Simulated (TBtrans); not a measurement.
# Alkanediamine-3 between adatoms on two Ag(111) faces, 3 x 3 cell: one junction, two ways to compute it

The conductance of alkanediamine-3 between adatoms on two Ag(111) faces, 3 x 3 cell, counted for one cell of the surface net, at zero bias, for electrons of each energy, on one geometry (PBE, SIESTA), by DZP basis; SZP basis. SZ, SZP and DZP are atomic-orbital bases of growing size. The atoms stand where they were built, without relaxation. Both spins are treated alike.

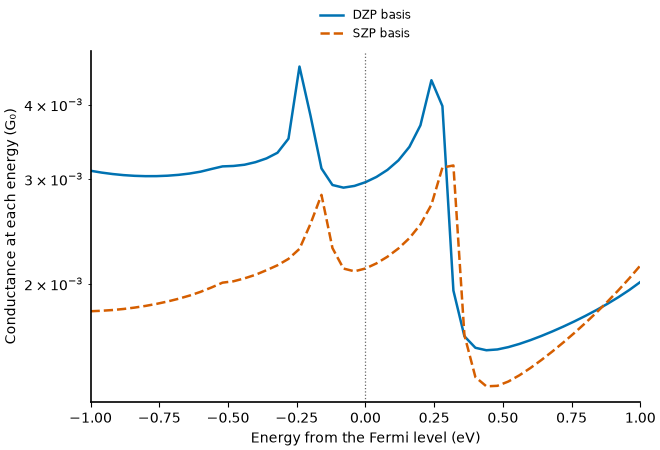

| run | conductance at the Fermi level (G₀ = 2e²/h) |
| --- | --- |
| DZP basis | 0.00296 |
| SZP basis | 0.00212 |

At the Fermi level the largest conductance, 0.00296 G₀ (DZP basis), is 1.4 times the smallest, 0.00212 G₀ (SZP basis). Elsewhere in the window they part by up to a factor of 2.0. Peaks and dips narrower than the step between energies can be missed or misdrawn.

Wall times in the study that this comes from, which may hold more runs than are used here (TBtrans, transmission, PBE, Ag74H10C3N2, 89 atoms, k-mesh 4×4×2, transverse mesh 4×4), all on 4 MPI ranks of Arm Neoverse V1, shared host:

| basis | wall time |
| --- | --- |
| DZP | 31 min |
| SZP | 10 min |

Each time is that of one step. Some steps read the files of earlier runs, which need not all be listed here.
